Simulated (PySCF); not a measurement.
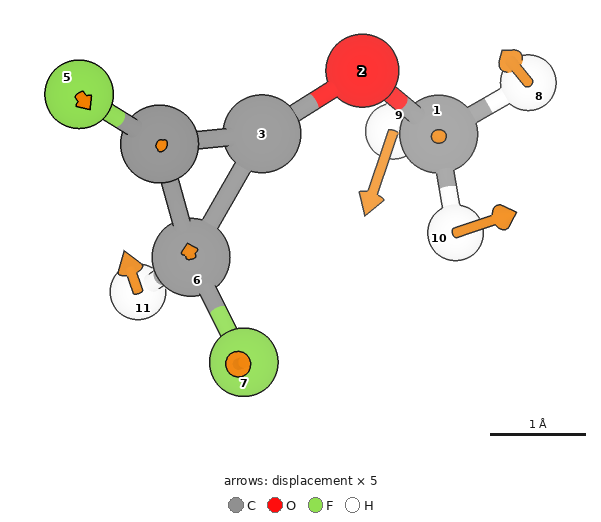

This is a relaxation of C$_{4}$H$_{4}$F$_{2}$O. The starting structure is drawn; orange arrows show the displacements, magnified 5 times. The two geometries are superimposed by the best rigid fit.

Style: ball-and-stick. Shown at a tilt.

The start comes from GFN2-xTB.

Method: PySCF 2.14.0, density-fitted response routines, PBE0-D3(BJ)/def2-SVP geometry optimisation, gas phase. 

What happened in the run?

An H atom moves most after the best rigid fit: 0.20 Å. By element the largest moves are H 0.20 Å, F 0.10 Å, C 0.04 Å, O 0.01 Å. Near-neighbour distances that change, for instance: C–C 1.474 → 1.455 Å, C–F 1.323 → 1.307 Å, C–C 1.501 → 1.486 Å, C–H 1.093 → 1.101 Å. Over 9 geometry steps the energy falls by 2.95 kJ/mol. The largest force component goes from 1.1 to 0.017 eV/Å. The forces were under the threshold at step 5 (counted from 0), but the run went on from there.

Timing: the PBE0-D3(BJ)/def2-SVP geometry optimisation behind this (11 atoms in its input) took 46 s of wall time on one thread (processor not recorded).
